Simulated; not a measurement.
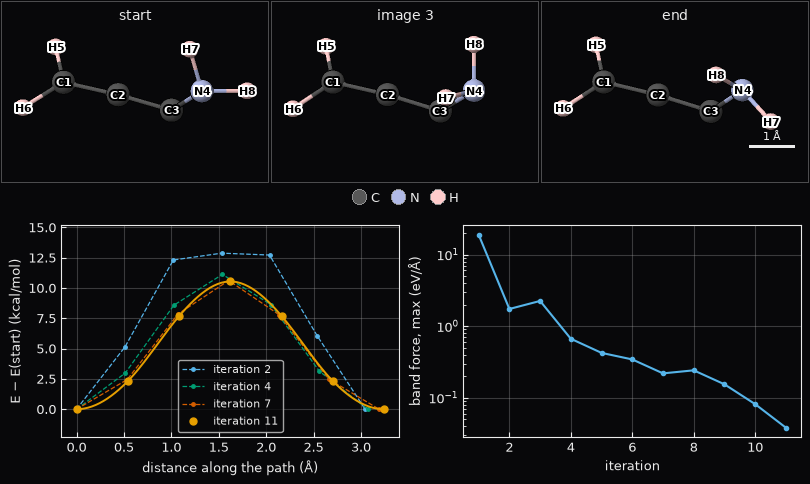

NEB run on C3H4N (charge −1). Images are numbered from 0 (start) to 6 (end). The plot follows the band through its iterations. The picture is a ball-and-stick view, seen at a tilt.

Theory: RKS PBE-D4/def2-SVP. Set-up: 5 movable images; climbing image; force threshold 0.05 eV/Å; iteration limit 60; starting path through a guess of the saddle point.

Q: Judge this run.

A: The result is final at these settings. The band converged in 11 iterations. The largest component of the band force went from 19 to 0.038 eV/Å. The climbing image converged on the top of the path. Its vibrational analysis gives one imaginary mode (405i cm⁻¹), as a transition state must have. The first iteration put the highest image at 77.9 kcal/mol. The two ends have the same energy, and the highest point, image 3, lies 10.5 kcal/mol above the start.

Limits of the set-up: the basis has no diffuse functions, which an anion needs.

Wall time of the runs: PBE-D4/def2-SVP vibrational analysis, 57 s; PBE-D4/def2-SVP path search (8 atoms), 1.7 min. They ran on one thread of Intel Xeon Platinum 8259CL (Skylake/Cascade Lake). The times give a sense of scale, and aren't a controlled comparison. The hosts were shared with other jobs. The program was a development build.
